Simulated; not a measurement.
# Simulated STM of Au(210)

What would an STM show on Au(210) at several biases?

Method: plane-wave DFT, PBE-D3(BJ), built-in PAW, in the first sound run; inputs show where later runs differ.

## 1. Starting point

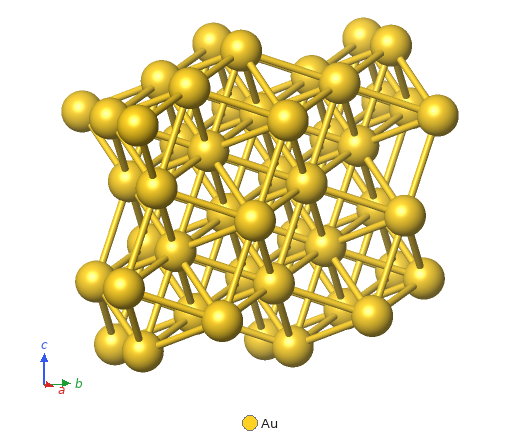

The starting structure, seen from the side, with the c axis up (gold yellow). 2×2×1 cells are drawn. Some periodic images of atoms are drawn too.

The cell holds 10 atoms: 10 Au. Cell: a = 4.080 Å, b = 4.997 Å, c = 25.211 Å, α = 90.0°, β = 90.0°, γ = 114.1°. Vacuum lies along c.

## 2. Relaxing the slab

The structure is relaxed first, because levels and dipoles at a surface follow the positions of the outer atoms.

input.yaml reads:

```yaml
crystal:
  lattice:
    - [4.08, 0.0, 0.0]
    - [-2.04, 4.56157867, 0.0]
    - [0.0, 0.0, 25.2108416134]
  atoms:
    - { symbol: Au, position: [0.1, 0.2, 0.3371565349] }
    - { symbol: Au, position: [0.8, 0.6, 0.3733439716] }
    - { symbol: Au, position: [0.5, 0.0, 0.4095314083] }
    - { symbol: Au, position: [0.2, 0.4, 0.445718845] }
    - { symbol: Au, position: [0.9, 0.8, 0.4819062817] }
    - { symbol: Au, position: [0.6, 0.2, 0.5180937183] }
    - { symbol: Au, position: [0.3, 0.6, 0.554281155] }
    - { symbol: Au, position: [0.0, 0.0, 0.5904685917] }
    - { symbol: Au, position: [0.7, 0.4, 0.6266560284] }
    - { symbol: Au, position: [0.4, 0.8, 0.6628434651] }
kpoints:
  mp_grid: { grid: [8, 6, 1] }
hamiltonian:
  xc: pbe
  dispersion: d3bj
scf:
  occupations: { method: fermi_dirac, width: 0.1 }
  convergence: { dr2_threshold: 1.0e-08 }
efield:
  axis: 3
  dipole_correction: true
  ramp_position: 0.97
  ramp_width: 0.06
relax:
  f_tol: 0.015
  max_steps: 90
  constraints: [{ sites: [0, 1, 2] }]
output:
  write_potential: true
  write_density: true
  volumetric_format: npy
```

Started as:

```sh
> dft run input.yaml --threads 4 --pin off --max-ram 6144MiB --backend cpu --events-out ev --progress --plain --runs-dir out
```

Numbers of over 12 decimals in the logs are rounded to 6 here.

Log:

```text
Warning: crystal.symmetry: narrowed to the stabiliser of the k-point mesh — unitary ops 2 → 1; excluded 1 operation that carries a point of the 8×6×1 mesh (shift [0, 0, 0]) off the mesh (the run samples exactly the mesh kpoints.mp_grid names, as under crystal.symmetry.detect: false, and its converged state has the mesh's symmetry, not the crystal's; ε∞, the Born charges and the force constants of a linear response (`dielectric:` by the response, `phonons.method: dfpt`) are averaged over those of the crystal's operations that the state keeps within a tolerance, where `mesh_tensors`, `unaveraged_element` or `gamma_mean_max_change_ev_ang2` stands beside them; [rest of the remark cut]
Engine: dft, x86_64-unknown-linux-gnu
Pseudopotentials: kind: paw
Pseudopotential: Au, paw, valence charge 19, recommended cutoff 420 eV (normal), Au.paw
Functional definition: PBE
  parameter kappa = 0.804
  parameter beta = 0.066725
  exchange = pbe_x(kappa = kappa, mu = beta*pi^2/3)
  correlation = pbe_c(beta = beta)
Crystal: 10 atoms, lattice volume = 469.205 Å³
Basis set: ecut = 420 eV, 9201 PW (Γ), exchange–correlation on 60×72×360 points (8 copies of the dense FFT grid, shifted against one another)
Bands: 114, of which v1, the nominal top of the filled ones, is band 95 counted from 1 (94 counted from 0)
Symmetry: 1 space group operations
k-points: 26 of 48 (time reversal used)
Non-local potential: Au, projectors of the file, l = 0: 3, l = 1: 2, l = 2: 2, l = 3: 1
PAW form: soft (Blöchl's): semilocal exchange-correlation on the pseudo side does not see the compensation charge
PAW one-centre angular grid: Au, 590 points (default); XC on 64 Gauss nodes
Initial density: superposition of atomic densities (neutral atoms: chi_scale 0, normalization atom), corrected by the library's trained network
Initial wavefunctions: pseudopotential atomic-orbital guess
Functional: x = pbe(κ = 0.804, μ = 0.219515), c = pbe(β = 0.066725)
SCF iter   1: F=—  HF=-131495.843915 eV  |F-HF|=—  |Δ(HF+E_count)|=         —  Δρ=2.41e-3  dr2=3.60e-1  ethr=1.77e-3  p=0.000 e·Å  D=1.93e-13 V/Å  ΔV_dip=-0.00 eV  dr2_dipole=5.17e-9  V_vac-E_F(+/−)=4.61/4.61 eV  ⟨swp⟩=7.1  Hψ=12104  notcnv=0  defer=119
efield: sawtooth ramp at fractional position 0.9700 (set: `efield.ramp_position`, or a place that a band, a saddle search or an elastic batch's reference lends), width 0.0600; the density the first Hamiltonian is built on has a dipole p = 0.000 e·Å; the dipole correction subtracts the counter field D = 1.93e-13 V/Å, which shifts the + side's vacuum level by -0.00 eV against the − side's; the planar-averaged density in the ramp window peaks in size at 1.7e-5 e/Å³
preconditioner: auto → LDOS  [metal: Δε(μ)=0.104 eV  Ē_g=8.635 eV  σ=0.100 eV  W_gap=0.25  n_scr=100 (ndim 8)  ℏωp=18.0 eV  f_vac=0.580  D(μ)=2.37/eV (n_scr^D=6)  β→1.0]
SCF iter   2: F=—  HF=-131495.859129 eV  |F-HF|=—  |Δ(HF+E_count)|=   1.52e-2  Δρ=2.06e-3  dr2=1.60e-1  ethr=1.89e-4  p=0.000 e·Å  D=1.13e-5 V/Å  ΔV_dip=-0.00 eV  dr2_dipole=1.54e-8  V_vac-E_F(+/−)=5.11/5.11 eV  ⟨swp⟩=2.0  Hψ=4814  notcnv=0  defer=221
SCF iter   3: F=—  HF=-131495.841609 eV  |F-HF|=—  |Δ(HF+E_count)|=   1.75e-2  Δρ=3.62e-4  dr2=1.30e-3  ethr=8.43e-5  p=-0.000 e·Å  D=-4.85e-6 V/Å  ΔV_dip=0.00 eV  dr2_dipole=1.20e-10  V_vac-E_F(+/−)=4.98/4.98 eV  ⟨swp⟩=2.0  Hψ=3636  notcnv=0  defer=221
SCF iter   4: F=—  HF=-131495.843029 eV  |F-HF|=—  |Δ(HF+E_count)|=   1.42e-3  Δρ=2.49e-4  dr2=6.50e-4  ethr=6.83e-7  p=0.000 e·Å  D=4.88e-6 V/Å  ΔV_dip=-0.00 eV  dr2_dipole=2.22e-10  V_vac-E_F(+/−)=4.99/4.99 eV  ⟨swp⟩=2.7  Hψ=5555  notcnv=0  defer=221
SCF iter   5: F=—  HF=-131495.842930 eV  |F-HF|=—  |Δ(HF+E_count)|=   9.93e-5  Δρ=7.30e-5  dr2=7.21e-5  ethr=3.42e-7  p=0.000 e·Å  D=2.94e-7 V/Å  ΔV_dip=-0.00 eV  dr2_dipole=8.85e-12  V_vac-E_F(+/−)=4.99/4.99 eV  ⟨swp⟩=2.0  Hψ=4148  notcnv=0  defer=221
SCF iter   6: F=—  HF=-131495.842918 eV  |F-HF|=—  |Δ(HF+E_count)|=   1.11e-5  Δρ=2.14e-5  dr2=3.33e-6  ethr=3.79e-8  p=0.000 e·Å  D=9.43e-7 V/Å  ΔV_dip=-0.00 eV  dr2_dipole=1.17e-10  V_vac-E_F(+/−)=5.00/5.00 eV  ⟨swp⟩=2.0  Hψ=4161  notcnv=0  defer=221
SCF iter   7: F=—  HF=-131495.842588 eV  |F-HF|=—  |Δ(HF+E_count)|=   3.31e-4  Δρ=6.81e-6  dr2=2.82e-7  ethr=1.75e-9  p=-0.000 e·Å  D=-1.23e-7 V/Å  ΔV_dip=0.00 eV  dr2_dipole=1.02e-12  V_vac-E_F(+/−)=5.00/5.00 eV  ⟨swp⟩=2.4  Hψ=5211  notcnv=0  defer=217
SCF iter   8: F=—  HF=-131495.842588 eV  |F-HF|=—  |Δ(HF+E_count)|=   6.89e-8  Δρ=1.71e-6  dr2=1.63e-8  ethr=1.49e-10  p=0.000 e·Å  D=1.44e-7 V/Å  ΔV_dip=-0.00 eV  dr2_dipole=3.15e-12  V_vac-E_F(+/−)=5.00/5.00 eV  ⟨swp⟩=3.7  Hψ=6292  notcnv=0  defer=217
SCF iter   9: F=-131495.842588 eV  HF=-131495.842588 eV  |F-HF|=3.58e-9  |Δ(HF+E_count)|=   1.93e-8  Δρ=7.59e-7  dr2=4.51e-9  ethr=5.26e-12  p=-0.000 e·Å  D=-6.04e-8 V/Å  ΔV_dip=0.00 eV  dr2_dipole=5.93e-13  V_vac-E_F(+/−)=5.00/5.00 eV  ⟨swp⟩=9.4  Hψ=19305  notcnv=0
SCF 1 converged in 9 iterations: F = -131495.842588 eV  dr2 = 4.51e-9
  greatest PAW one-centre occupation: 1.000 electrons in one spin orbital (limit 2), on the Au atom at site 2 (counted from 0), in its partial waves of l = 0
relax step   1: F+E_penalty+E_count = -131495.84258765 eV  Δ(F+E_penalty+E_count) = +0.000e0 eV  max|allowed force component| = 5.800e-1 eV/Å  Δτ_max = 0.0000 Å  (9 SCF iters, accepted)
Initial density: handed on by an earlier stage of this run
Initial wavefunctions: those handed on with the density
iter 1 solved again at ethr=7.15e-5 eV; its pass at ethr=3.10e-3 eV (dr2=1.36e-1 eV) is discarded
SCF iter   1: F=—  HF=-131495.980108 eV  |F-HF|=—  |Δ(HF+E_count)|=         —  Δρ=4.95e-3  dr2=1.26e-1  ethr=7.15e-5  p=-0.000 e·Å  D=-5.07e-7 V/Å  ΔV_dip=0.00 eV  dr2_dipole=5.61e-3  V_vac-E_F(+/−)=5.01/5.01 eV  ⟨swp⟩=2.0  Hψ=11895  notcnv=0  defer=207
efield: sawtooth ramp at fractional position 0.9700 (set: `efield.ramp_position`, or a place that a band, a saddle search or an elastic batch's reference lends), width 0.0600; the density the first Hamiltonian is built on has a dipole p = -0.000 e·Å; the dipole correction subtracts the counter field D = -5.07e-7 V/Å, which shifts the + side's vacuum level by +0.00 eV against the − side's; the planar-averaged density in the ramp window peaks in size at 1.1e-5 e/Å³
preconditioner: auto → LDOS  [metal: Δε(μ)=0.055 eV  Ē_g=8.698 eV  σ=0.100 eV  W_gap=0.14  n_scr=100 (ndim 8)  ℏωp=18.0 eV  f_vac=0.578  D(μ)=2.30/eV (n_scr^D=6)  β→1.0]
[...]
SCF iter   3: F=—  HF=-131495.959613 eV  |F-HF|=—  |Δ(HF+E_count)|=   1.71e-3  Δρ=1.91e-4  dr2=3.54e-4  ethr=3.25e-6  p=-0.008 e·Å  D=-3.22e-3 V/Å  ΔV_dip=0.08 eV  dr2_dipole=9.84e-7  V_vac-E_F(+/−)=5.07/4.99 eV  ⟨swp⟩=2.0  Hψ=4556  notcnv=0  defer=218
SCF iter   4: F=—  HF=-131495.959541 eV  |F-HF|=—  |Δ(HF+E_count)|=   7.21e-5  Δρ=1.06e-4  dr2=1.14e-4  ethr=1.87e-7  p=-0.007 e·Å  D=-2.83e-3 V/Å  ΔV_dip=0.07 eV  dr2_dipole=6.62e-8  V_vac-E_F(+/−)=5.05/4.98 eV  ⟨swp⟩=3.0  Hψ=5430  notcnv=0  defer=218
SCF iter   5: F=—  HF=-131495.959535 eV  |F-HF|=—  |Δ(HF+E_count)|=   5.62e-6  Δρ=3.62e-5  dr2=1.07e-5  ethr=6.01e-8  p=-0.008 e·Å  D=-2.92e-3 V/Å  ΔV_dip=0.07 eV  dr2_dipole=2.23e-8  V_vac-E_F(+/−)=5.06/4.98 eV  ⟨swp⟩=2.0  Hψ=4018  notcnv=0  defer=218
SCF iter   6: F=—  HF=-131495.959214 eV  |F-HF|=—  |Δ(HF+E_count)|=   3.22e-4  Δρ=6.24e-6  dr2=3.75e-7  ethr=5.62e-9  p=-0.008 e·Å  D=-2.95e-3 V/Å  ΔV_dip=0.07 eV  dr2_dipole=6.24e-9  V_vac-E_F(+/−)=5.06/4.98 eV  ⟨swp⟩=2.0  Hψ=4376  notcnv=0  defer=218
SCF iter   7: F=—  HF=-131495.959214 eV  |F-HF|=—  |Δ(HF+E_count)|=   3.04e-8  Δρ=1.44e-6  dr2=1.40e-8  ethr=1.97e-10  p=-0.008 e·Å  D=-2.96e-3 V/Å  ΔV_dip=0.07 eV  dr2_dipole=5.01e-10  V_vac-E_F(+/−)=5.06/4.98 eV  ⟨swp⟩=2.0  Hψ=4749  notcnv=0  defer=218
SCF iter   8: F=-131495.959214 eV  HF=-131495.959214 eV  |F-HF|=1.22e-9  |Δ(HF+E_count)|=   1.23e-8  Δρ=4.35e-7  dr2=1.42e-9  ethr=5.26e-12  p=-0.008 e·Å  D=-2.95e-3 V/Å  ΔV_dip=0.07 eV  dr2_dipole=3.28e-12  V_vac-E_F(+/−)=5.06/4.98 eV  ⟨swp⟩=9.9  Hψ=20112  notcnv=0
SCF 3 converged in 8 iterations: F = -131495.959214 eV  dr2 = 1.42e-9
relax step   3: F+E_penalty+E_count = -131495.95921387 eV  Δ(F+E_penalty+E_count) = -6.849e-3 eV  max|allowed force component| = 3.392e-2 eV/Å  Δτ_max = 0.0425 Å  (8 SCF iters, accepted)
SCF iter   1: F=—  HF=-131495.960156 eV  |F-HF|=—  |Δ(HF+E_count)|=         —  Δρ=5.66e-4  dr2=1.18e-3  ethr=6.03e-6  p=-0.008 e·Å  D=-2.95e-3 V/Å  ΔV_dip=0.07 eV  dr2_dipole=6.28e-6  V_vac-E_F(+/−)=5.06/4.98 eV  ⟨swp⟩=3.3  Hψ=6758  notcnv=0  defer=218
efield: sawtooth ramp at fractional position 0.9700 (set: `efield.ramp_position`, or a place that a band, a saddle search or an elastic batch's reference lends), width 0.0600; the density the first Hamiltonian is built on has a dipole p = -0.008 e·Å; the dipole correction subtracts the counter field D = -2.95e-3 V/Å, which shifts the + side's vacuum level by +0.07 eV against the − side's; the planar-averaged density in the ramp window peaks in size at 8.5e-6 e/Å³
preconditioner: auto → LDOS  [metal: Δε(μ)=0.065 eV  Ē_g=8.699 eV  σ=0.100 eV  W_gap=0.16  n_scr=100 (ndim 8)  ℏωp=18.0 eV  f_vac=0.577  D(μ)=2.27/eV (n_scr^D=6)  β→1.0]
SCF iter   2: F=—  HF=-131495.960031 eV  |F-HF|=—  |Δ(HF+E_count)|=   1.25e-4  Δρ=3.15e-4  dr2=6.12e-4  ethr=6.21e-7  p=-0.008 e·Å  D=-3.15e-3 V/Å  ΔV_dip=0.08 eV  dr2_dipole=3.33e-6  V_vac-E_F(+/−)=5.07/4.99 eV  ⟨swp⟩=2.2  Hψ=5773  notcnv=0  defer=218
SCF iter   3: F=—  HF=-131495.959832 eV  |F-HF|=—  |Δ(HF+E_count)|=   1.99e-4  Δρ=6.07e-5  dr2=2.58e-5  ethr=3.22e-7  p=-0.008 e·Å  D=-3.02e-3 V/Å  ΔV_dip=0.08 eV  dr2_dipole=1.61e-7  V_vac-E_F(+/−)=5.06/4.98 eV  ⟨swp⟩=2.0  Hψ=4638  notcnv=0  defer=218
SCF iter   4: F=—  HF=-131495.959810 eV  |F-HF|=—  |Δ(HF+E_count)|=   2.25e-5  Δρ=1.79e-5  dr2=2.32e-6  ethr=1.36e-8  p=-0.008 e·Å  D=-3.04e-3 V/Å  ΔV_dip=0.08 eV  dr2_dipole=2.05e-8  V_vac-E_F(+/−)=5.06/4.98 eV  ⟨swp⟩=3.0  Hψ=5469  notcnv=0  defer=218
SCF iter   5: F=—  HF=-131495.959495 eV  |F-HF|=—  |Δ(HF+E_count)|=   3.14e-4  Δρ=4.39e-6  dr2=7.91e-8  ethr=1.22e-9  p=-0.008 e·Å  D=-3.05e-3 V/Å  ΔV_dip=0.08 eV  dr2_dipole=9.09e-10  V_vac-E_F(+/−)=5.06/4.98 eV  ⟨swp⟩=2.0  Hψ=4264  notcnv=0  defer=218
SCF iter   6: F=-131495.959495 eV  HF=-131495.959495 eV  |F-HF|=3.67e-9  |Δ(HF+E_count)|=   1.22e-8  Δρ=1.24e-6  dr2=8.89e-9  ethr=5.26e-12  p=-0.008 e·Å  D=-3.04e-3 V/Å  ΔV_dip=0.08 eV  dr2_dipole=1.34e-11  V_vac-E_F(+/−)=5.06/4.98 eV  ⟨swp⟩=10.9  Hψ=21493  notcnv=0
SCF 4 converged in 6 iterations: F = -131495.959495 eV  dr2 = 8.89e-9
relax step   4: F+E_penalty+E_count = -131495.95949543 eV  Δ(F+E_penalty+E_count) = -2.816e-4 eV  max|allowed force component| = 1.183e-2 eV/Å  Δτ_max = 0.0156 Å  (6 SCF iters, accepted)
NSCF: frozen V_eff on 26 k-points
the band table was solved once a step of the walk had ended and its energy, with any forces and stress, was formed, with the checks that follow a solve (16735 applications of the Hamiltonian). They found nothing against the state; the energy, forces and stress were not computed again (output.eigenvalues in the input reference)
SCF converged after 6 iterations
Free energy (F): -131495.959495 eV
Harris-Foulkes:  -131495.959495 eV  (|F-HF|=3.67e-9)
Internal energy: -131495.880036 eV  (E = F + TS)
E sigma→0 (E₀):  -131495.919766 eV
Entropy (-TS):   -0.079459 eV (-7.946 meV/atom)
Fermi energy:    4.208559 eV
Dipole field:    D = -0.003046 V/Å  (p = -0.007898 e·Å, saw-weighted, corrected)
Work function:   Φ+ = 5.0612 eV   Φ− = 4.9844 eV
Levels:          The Fermi level and band energies are counted from a zero that moves with the ramp; work functions are not
--- Per-component energies (eV) ---
  E_band       = -5103.502416
  E_kinetic    = 6045.190986
  E_local      = -311560.915589  (includes V_loc(G=0)·N_el)
  E_nonlocal   = 744.540591
  E_hartree    = 153015.974022
  E_xc         = -2274.720809
  E_vxc        = -2744.559858  (∫ρ·V_xc dr)
  E_paw        = -97069.370949  (= ΣΔE_a)
  E_vpaw       = -3619.751758  (= ΣTr[D̂ρ^β])
  E_aug_tail   = 0.014476  (compensation charges beyond the density's cutoff)
  E_efield     = 0.000012  (sawtooth field / dipole correction)
  E_vefield    = 0.039666  (∫n·V_field dr)
  E_ewald      = 119608.265628
  E_disp       = -4.858406  (pairwise vdW)
  E_smearing   = -0.079459  (= −TS)
  E_closure    = -0.000000  (closes the sum)
  Σ components = -131495.959495   (vs F -131495.959495, Δ=0.00e0)
--- Forces (eV/Å), atoms counted from 1 ---
  atom   1  Au    -0.00119422     0.06260150     0.62244379
  atom   2  Au    -0.00669916    -0.01722883    -0.29235588
  atom   3  Au     0.00635360    -0.04828002    -0.33420213
  atom   4  Au    -0.00035296    -0.00016295    -0.00306466
  atom   5  Au    -0.00053194     0.00172888     0.00658867
  atom   6  Au     0.00116054     0.00132732     0.00483984
  atom   7  Au     0.00235406    -0.00367786    -0.00046622
  atom   8  Au    -0.00159275    -0.00293673     0.00187228
  atom   9  Au    -0.00020563     0.00258756    -0.01182687
  atom  10  Au     0.00069059     0.00397764     0.00615819
  max |Σ_I F_I| component: 6.35e-5 eV/Å
--- Band table (eV; the first three rows and the last of 26) ---
  k-point 0: bands = [... 91 lower, 2.7224, 2.7967, 3.3897, 5.1724, 6.0577, 6.5191, 7.0035, 7.3913, ... 15 higher]
  k-point 1: bands = [... 91 lower, 2.7106, 2.8196, 3.4821, 4.1459, 4.9368, 5.5483, 6.4734, 7.6814, ... 15 higher]
  k-point 2: bands = [... 91 lower, 2.6311, 2.6618, 2.8611, 3.4587, 3.9086, 4.7280, 5.9415, 6.6705, ... 15 higher]
  k-point 25: bands = [... 91 lower, 2.6199, 3.0101, 3.1173, 3.8146, 4.4585, 4.5767, 5.7176, 5.8726, ... 15 higher]
--- Relaxed structure (4 steps of the walk, 4 accepted, 0 SCFs on fresh bases) ---
  F+E_penalty+E_count = -131495.95949543 eV   max|allowed force component| = 1.183e-2 eV/Å
  atoms:
    - { symbol: Au, position: [0.1, 0.2, 0.3371565349] }
    - { symbol: Au, position: [0.8, 0.6, 0.3733439716] }
    - { symbol: Au, position: [0.5, 0.0, 0.4095314083] }
    - { symbol: Au, position: [0.203422, 0.405594, 0.447502] }
    - { symbol: Au, position: [0.905007, 0.808221, 0.485007] }
    - { symbol: Au, position: [0.602036, 0.201736, 0.521564] }
    - { symbol: Au, position: [0.301500, 0.600631, 0.556570] }
    - { symbol: Au, position: [0.011616, 0.018462, 0.597870] }
    - { symbol: Au, position: [0.706090, 0.406499, 0.636232] }
    - { symbol: Au, position: [0.402163, 0.798949, 0.662393] }
```

Run time: 63 s. Hardware: 4 threads of Intel Xeon 6975P-C (Granite Rapids), shared host; peak memory 2 GiB.

Relaxation path:

```tsv
step	energy less that of the first step (eV)	largest force component (eV/Å)
1	0.0000	0.5800
2	-0.1098	0.1461
3	-0.1166	0.0339
4	-0.1169	0.0118
```

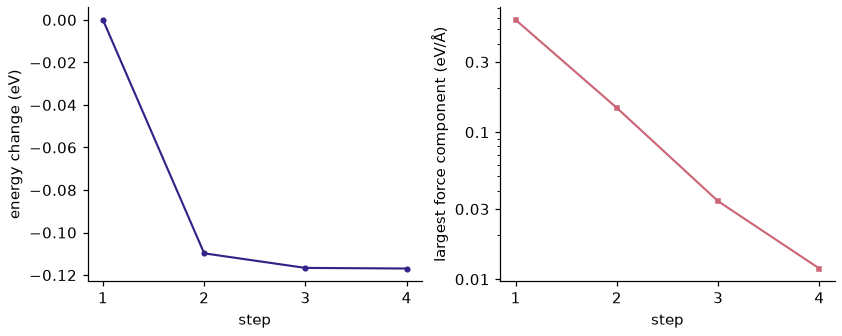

Energy and largest force along the relaxation.

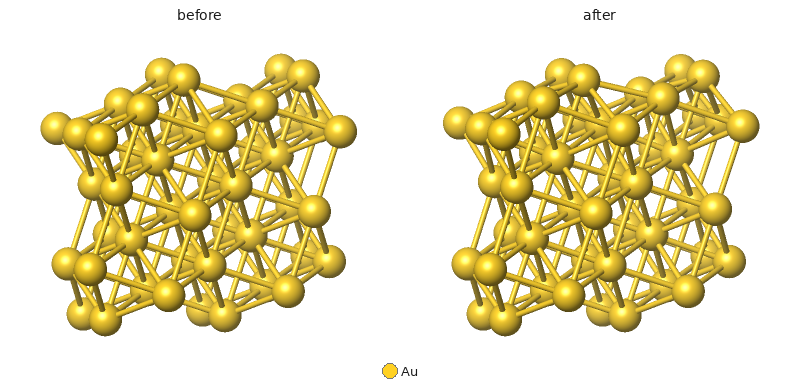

The structure before and after the relaxation, drawn at the same scale.

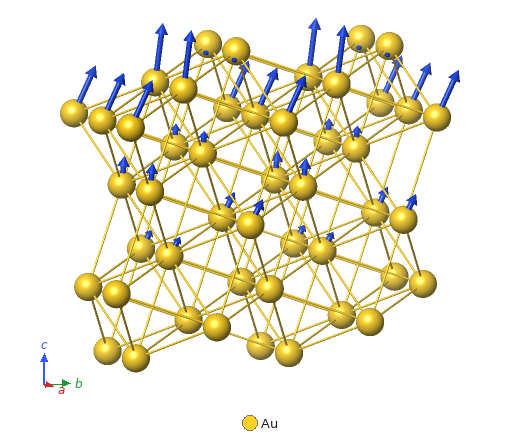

Displacements in the relaxation, exaggerated; the longest in the cell stands for 0.24 Å. 2×2×1 cells are drawn. Some periodic images of atoms are drawn too.

The atoms that moved most (Å):

```tsv
atom	dx	dy	dz	length
Au9	0.012	0.030	0.241	0.244
Au8	0.010	0.084	0.187	0.205
Au6	0.005	0.008	0.087	0.088
Au5	0.004	0.038	0.078	0.087
Au7	0.005	0.003	0.058	0.058
Au4	0.003	0.026	0.045	0.052
Au10	0.011	-0.005	-0.011	0.017
```

This step gave:

```
energy at zero smearing        : -131495.9198 eV
work function, upper face      : 5.061 eV
work function, lower face      : 4.984 eV
dipole along the normal        : -0.007898 e·Å
step between the vacuum levels : 0.07679 eV
```

The relaxation took 4 steps and lowered the energy by 0.12 eV; the largest force on the free atoms ends at 0.012 eV/Å.

The work function of the upper face is 5.06 eV.

(Continued in part 2 of 3.)

[Logs are printed without paths, hosts, clocks, repeated set-up lines and the standing remarks that a program may print on its own settings, such as how far it seeks lower states.]

[Hosts, paths, dates, database ids (printed as entryN), source tags and the programs' standing remarks are cut or masked in the printed files.]
